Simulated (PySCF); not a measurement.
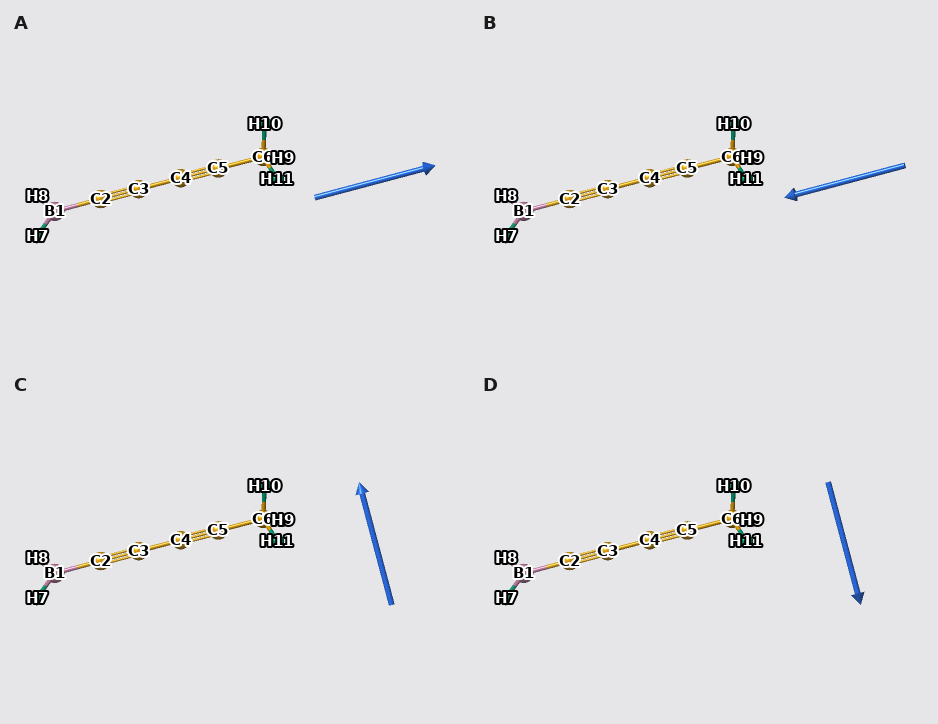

The same molecule four times, each with an arrow. The geometry was computed by an optimisation with GFN2-xTB. No frequency run is at hand to confirm it as a minimum. Level of theory: B3LYP/def2-SVPD, gas phase (PySCF 2.14.0).

Which arrow points along the dipole moment, from the negative to the positive end?

A. The dipole moment is 3.11 D; it points from the side of H7, H8 to the side of H9, H10, H11 (the outermost atoms at the two ends).

The geometry is semi-empirical. Around B such bond lengths and angles can be off by a tenth of an ångström or more and by several degrees, and values that hang on the shape move with them.

Cost: the TDDFT B3LYP/def2-SVPD run behind this (11 atoms in its input) took 11 s on one thread (processor not recorded).
